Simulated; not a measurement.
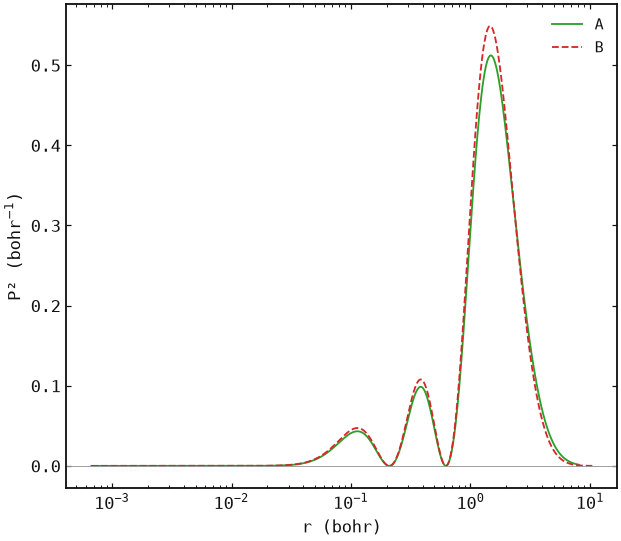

Atomic rhenium (Re) was computed in two configurations: [Xe] 4f14 5d6 6s1 (open shells shared over both j by 2j + 1); [Xe] 4f14 5d7 (open shells shared over both j by 2j + 1). Level of theory: Dirac Kohn-Sham, PBE, spin-unpolarised, spherical densities, finite nucleus. Computed with the in-house radial solver.

The plot shows P² of the 5d5/2 orbital in both runs (large components where relativistic).

Assign A and B.

A is [Xe] 4f14 5d7 (open shells shared over both j by 2j + 1) (⟨r⟩ = 2.20 bohr, eigenvalue −2.66 eV); B is [Xe] 4f14 5d6 6s1 (open shells shared over both j by 2j + 1) (⟨r⟩ = 2.08 bohr, eigenvalue −3.70 eV). The orbital is smaller where the other electrons screen the nucleus less.

Two timed runs behind this took 0.17 s of wall time each, on one thread (processor not recorded).
